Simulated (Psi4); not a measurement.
HS2O2 (charge −1): property calculation

- system: HS2O2, charge −1, SMILES O=[SH](=O)[S-]
- method: BP86/2ZaPa-NR, RKS (Psi4 1.11)

The geometry comes from this level: GFN2-xTB.

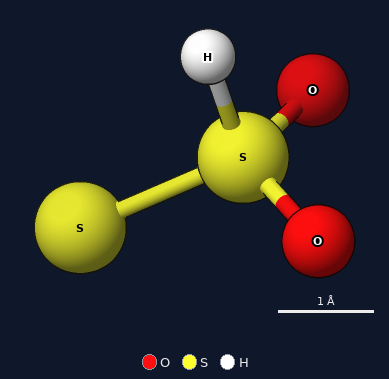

Figure 1. The structure (ball-and-stick view, seen at a tilt). Bond lengths as drawn: H–S 1.44 Å, O–S 1.45 Å and S–S 1.95 Å.

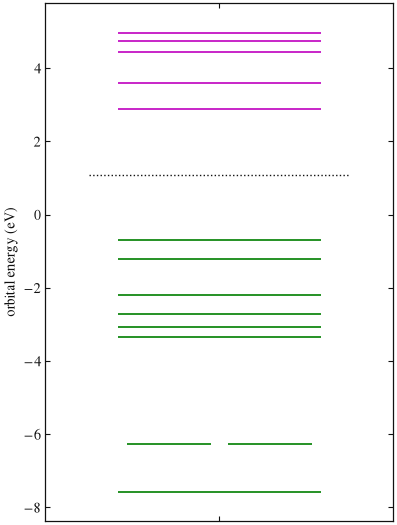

Figure 2. Orbital energies near the frontier; the dotted line parts filled from empty levels, and levels within 0.02 eV of each other stand side by side. Highest filled −0.70 eV, lowest empty 2.88 eV, 3.58 eV apart.

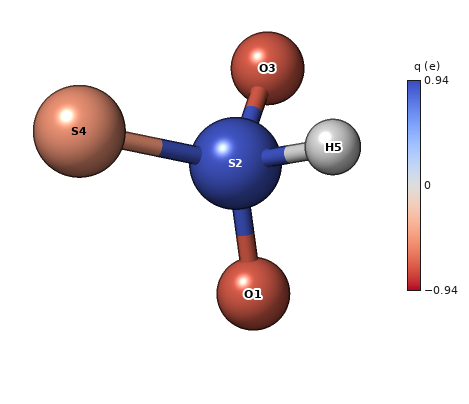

Figure 3. Löwdin charges, as the colour of each atom (ball-and-stick view, seen at a tilt; atoms are numbered from 1 in the order of the input). By element: O −0.71, S −0.48 to +0.89 and H 0.00 e.

These pictures come from the run below.

## Input file (calc.py)
```python
import psi4

psi4.set_memory(1600000000)
psi4.set_num_threads(1)
psi4.core.set_output_file('run.log', False)

m = psi4.geometry("""
-1 1
O      0.161440    -1.047240     1.089440
S      0.051440    -0.105630    -0.013650
O      0.847130    -0.418480    -1.190170
S     -1.765530     0.499090    -0.393970
H      0.705520     1.072270     0.508360
symmetry c1
""")

psi4.set_options({
    'basis': '2ZaPa-NR',
    'puream': True,
    'scf_type': 'pk',
    'dft_radial_points': 99,
    'dft_spherical_points': 590,
})

E, wfn = psi4.energy('bp86', molecule=m, return_wfn=True)
psi4.oeprop(wfn, 'DIPOLE', 'QUADRUPOLE', 'MULLIKEN_CHARGES', 'LOWDIN_CHARGES', title='BP86')
print(f'total energy {E:.8f} hartree = {E * 27.211386:.5f} eV')
for k, v in sorted(psi4.core.scalar_variables().items()):
    print(f'{k:45s} {v:18.10f}')
```

Launch command:
```bash
python calc.py
```

## Output
```
=> Loading Basis Set <=

    Name: 2ZAPA-NR
    Role: ORBITAL
    Keyword: BASIS

         ---------------------------------------------------------
                                   SCF
                              RKS Reference
                        1 Threads,   1525 MiB Core
         ---------------------------------------------------------

  ==> Geometry <==

    Molecular point group: c1
    Full point group: C1

    Geometry (in Angstrom), charge = -1, multiplicity = 1:

       Center              X                  Y                   Z               Mass
    ------------   -----------------  -----------------  -----------------  -----------------
         O            0.553014914518    -0.946316817991     1.235210822917    15.994914619570
         S            0.443014914518    -0.004706817991     0.132120822917    31.972071174400
         O            1.238704914518    -0.317556817991    -1.044399177083    15.994914619570
         S           -1.373955085482     0.600013182009    -0.248199177083    31.972071174400
         H            1.097094914518     1.173193182009     0.654130822917     1.007825032230

  Running in c1 symmetry.

  Rotational constants: A =      0.31348  B =      0.13768  C =      0.10178 [cm^-1]
  Rotational constants: A =   9398.03856  B =   4127.54515  C =   3051.27310 [MHz]
  Nuclear repulsion =  236.041840988900475

  Charge       = -1
  Multiplicity = 1
  Electrons    = 50
  Nalpha       = 25
  Nbeta        = 25

  ==> Algorithm <==

  SCF Algorithm Type is PK.
  DIIS enabled.
  MOM disabled.
  Fractional occupation disabled.
  Guess Type is SAD.
  Energy threshold   = 1.00e-06
  Density threshold  = 1.00e-06
  Integral threshold = 1.00e-12

  ==> Primary Basis <==

  Basis Set: 2ZAPA-NR
    Blend: 2ZAPA-NR
    Number of shells: 42
    Number of basis functions: 96
    Number of Cartesian functions: 102
    Spherical Harmonics?: true
    Max angular momentum: 2

  ==> DFT Potential <==

   => LibXC <=

    Version 7.1.2

   => Composite Functional: BP86 <=

    BP86 GGA Exchange-Correlation Functional

    Deriv               =              1
    GGA                 =           TRUE
    Meta                =          FALSE

    Exchange Hybrid     =          FALSE
    MP2 Hybrid          =          FALSE

   => Exchange Functionals <=

    1.0000     XC_GGA_X_B88

   => Correlation Functionals <=

    1.0000     XC_GGA_C_P86

   => LibXC Density Thresholds  <==

    XC_GGA_C_P86:  1.00E-15
    XC_GGA_X_B88:  1.00E-15

   => Molecular Quadrature <=

    Radial Scheme          =       TREUTLER
    Pruning Scheme         =           NONE
    Nuclear Scheme         =       TREUTLER

    Blocking Scheme        =         OCTREE
    BS radius alpha        =              1
    Pruning alpha          =              1
    Radial Points          =             99
    Spherical Points       =            590
    Total Points           =         282306
    Total Blocks           =           2137
    Max Points             =            256
    Max Functions          =             95
    Weights Tolerance      =       1.00E-15

  ==> Integral Setup <==

  Using in-core PK algorithm.
   Calculation information:
      Number of atoms:                   5
      Number of AO shells:              42
      Number of primitives:            125
      Number of atomic orbitals:       102
      Number of basis functions:        96

      Integral cutoff                 1.00e-12
      Number of threads:                 1

  Performing in-core PK
  Using 21682992 doubles for integral storage.
  We computed 395493 shell quartets total.
  Whereas there are 408156 unique shell quartets.

  ==> DiskJK: Disk-Based J/K Matrices <==

    J tasked:                  Yes
    K tasked:                   No
    wK tasked:                  No
    Memory [MiB]:              648
    Schwarz Cutoff:          1E-12

  Cached 50.0% of DFT collocation blocks in 0.328 [GiB].

  Minimum eigenvalue in the overlap matrix is 8.0601512912E-04.
  Reciprocal condition number of the overlap matrix is 9.8643825852E-05.
    Using symmetric orthogonalization.

  ==> Pre-Iterations <==

  SCF Guess: Superposition of Atomic Densities via on-the-fly atomic UHF (no occupation information).

   -------------------------
    Irrep   Nso     Nmo
   -------------------------
     A         96      96
   -------------------------
    Total      96      96
   -------------------------

  ==> Iterations <==

                        Total Energy        Delta E     RMS |[F,P]|

   @RKS iter SAD:  -947.76393119824343   -9.47764e+02   0.00000e+00
   @RKS iter   1:  -947.19920950473886    5.64722e-01   1.03798e-02 ADIIS/DIIS
   @RKS iter   2:  -942.86910021714107    4.33011e+00   2.89787e-02 ADIIS/DIIS
   @RKS iter   3:  -947.54944695810491   -4.68035e+00   3.45150e-03 ADIIS/DIIS
   @RKS iter   4:  -947.55868646480121   -9.23951e-03   3.14167e-03 ADIIS/DIIS
   @RKS iter   5:  -947.61624290870839   -5.75564e-02   6.12515e-04 ADIIS/DIIS
   @RKS iter   6:  -947.61797517061927   -1.73226e-03   2.05526e-04 ADIIS/DIIS
   @RKS iter   7:  -947.61818897819603   -2.13808e-04   7.27214e-05 DIIS
   @RKS iter   8:  -947.61821234749459   -2.33693e-05   1.56246e-05 DIIS
   @RKS iter   9:  -947.61821378895525   -1.44146e-06   3.48623e-06 DIIS
   @RKS iter  10:  -947.61821382188202   -3.29268e-08   2.32356e-06 DIIS
   @RKS iter  11:  -947.61821384027917   -1.83971e-08   7.66115e-07 DIIS
  Energy and wave function converged.

  ==> Post-Iterations <==

   Electrons on quadrature grid:
      Ntotal   =   49.9999994474 ; deviation = -5.526e-07

    Orbital Energies [Eh]
    ---------------------

    Doubly Occupied:

       1A    -88.117043     2A    -87.900471     3A    -18.593736
       4A    -18.593729     5A     -7.656100     6A     -7.473413
       7A     -5.676866     8A     -5.676327     9A     -5.675703
      10A     -5.497305    11A     -5.487684    12A     -5.486748
      13A     -0.842884    14A     -0.740383    15A     -0.515454
      16A     -0.365261    17A     -0.278029    18A     -0.230139
      19A     -0.230053    20A     -0.122863    21A     -0.112533
      22A     -0.099461    23A     -0.080856    24A     -0.044803
      25A     -0.025807

    Virtual:

      26A      0.105719    27A      0.131828    28A      0.163286
      29A      0.174614    30A      0.182758    31A      0.188577
      32A      0.192954    33A      0.200712    34A      0.221276
      35A      0.260502    36A      0.261689    37A      0.269695
      38A      0.282331    39A      0.294997    40A      0.328093
      41A      0.344892    42A      0.364860    43A      0.365711
      44A      0.373160    45A      0.448167    46A      0.464940
      47A      0.524828    48A      0.554115    49A      0.577560
      50A      0.685604    51A      0.691703    52A      0.724705
      53A      0.727641    54A      0.765154    55A      0.790810
      56A      0.796866    57A      0.805878    58A      0.881994
      59A      0.930173    60A      0.937943    61A      1.051799
      62A      1.080011    63A      1.085150    64A      1.200253
      65A      1.292341    66A      1.306876    67A      1.349542
      68A      1.354646    69A      1.404482    70A      1.406124
      71A      1.459148    72A      1.668917    73A      1.753917
      74A      1.984015    75A      2.041155    76A      2.236082
      77A      2.814896    78A      2.817809    79A      2.820069
      80A      2.825694    81A      2.829706    82A      2.886690
      83A      2.940173    84A      2.987181    85A      3.487782
      86A      3.543949    87A      3.544103    88A      3.562181
      89A      3.566183    90A      3.629162    91A      3.719587
      92A      3.807318    93A      3.836748    94A      3.919779
      95A      3.922013    96A      4.041563

    Final Occupation by Irrep:
              A
    DOCC [    25 ]
    NA   [    25 ]
    NB   [    25 ]

  @RKS Final Energy:  -947.61821384027917

   => Energetics <=

    Nuclear Repulsion Energy =            236.0418409889004749
    One-Electron Energy =               -1786.9648262926648385
    Two-Electron Energy =                 672.6593893477579513
    DFT Exchange-Correlation Energy =     -69.3546178842727983
    Empirical Dispersion Energy =           0.0000000000000000
    VV10 Nonlocal Energy =                  0.0000000000000000
    Total Energy =                       -947.6182138402791679

Computation Completed

Properties will be evaluated at   0.000000,   0.000000,   0.000000 [a0]

Properties computed using the SCF density matrix

 Multipole Moments:

 ------------------------------------------------------------------------------------
     Multipole            Electronic (a.u.)      Nuclear  (a.u.)        Total (a.u.)
 ------------------------------------------------------------------------------------

 L = 1.  Multiply by 2.5417464519 to convert [e a0] to [Debye]
 Dipole X            :         -0.7205546            1.0125357            0.2919811
 Dipole Y            :         -0.6465092            1.1094694            0.4629602
 Dipole Z            :         -0.3957201            0.6110813            0.2153613
 Magnitude           :                                                    0.5881884

 ------------------------------------------------------------------------------------

	total time  =          8 seconds =       0.13 minutes

Properties will be evaluated at   0.000000,   0.000000,   0.000000 [a0]

Properties computed using the BP86 density matrix

 Multipole Moments:

 ------------------------------------------------------------------------------------
     Multipole            Electronic (a.u.)      Nuclear  (a.u.)        Total (a.u.)
 ------------------------------------------------------------------------------------

 L = 1.  Multiply by 2.5417464519 to convert [e a0] to [Debye]
 Dipole X            :         -0.7205546            1.0125357            0.2919811
 Dipole Y            :         -0.6465092            1.1094694            0.4629602
 Dipole Z            :         -0.3957201            0.6110813            0.2153613
 Magnitude           :                                                    0.5881884

 L = 2.  Multiply by 1.3450342976 to convert [e a0^2] to [Debye ang]
 Quadrupole XX       :       -212.5148228          175.9448529          -36.5699699
 Quadrupole XY       :         71.9905363          -68.8144529            3.1760834
 Quadrupole XZ       :         -6.9561502            7.9473361            0.9911859
 Quadrupole YY       :        -87.2868075           53.9511212          -33.3356863
 Quadrupole YZ       :         31.6778407          -29.7228657            1.9549750
 Quadrupole ZZ       :       -116.9140551           80.7951645          -36.1188906
 Traceless XX        :        -73.6095943           72.3811400           -1.2284543
 Traceless YY        :         51.6184210          -49.6125917            2.0058293
 Traceless ZZ        :         21.9911733          -22.7685483           -0.7773750

 ------------------------------------------------------------------------------------
  Mulliken Charges: (a.u.)
   Center  Symbol    Alpha    Beta     Spin     Total
       1     O     4.20827  4.20827  0.00000 -0.41654
       2     S     7.81972  7.81972  0.00000  0.36056
       3     O     4.20820  4.20820  0.00000 -0.41640
       4     S     8.24817  8.24817  0.00000 -0.49635
       5     H     0.51563  0.51563  0.00000 -0.03127

   Total alpha = 25.00000, Total beta = 25.00000, Total charge = -1.00000

  Lowdin Charges: (a.u.)
   Center  Symbol    Alpha    Beta     Spin     Total
       1     O     4.35339  4.35339  0.00000 -0.70678
       2     S     7.55420  7.55420  0.00000  0.89160
       3     O     4.35336  4.35336  0.00000 -0.70672
       4     S     8.24127  8.24127  0.00000 -0.48253
       5     H     0.49778  0.49778  0.00000  0.00444

  Total alpha = 25.00000, Total beta = 25.00000, Total charge = -1.00000
```

## Key numbers

| quantity | value |
| --- | --- |
| outcome | converged |
| total energy | −947.618214 hartree |
| basis functions | 96 |
| HOMO | −0.70 eV |
| LUMO | 2.88 eV |
| hardware | 1 thread of Intel Xeon (Granite Rapids), 64 GiB of memory available, shared host |
| wall time | 9.9 s |
| peak memory | 0.74 GiB |
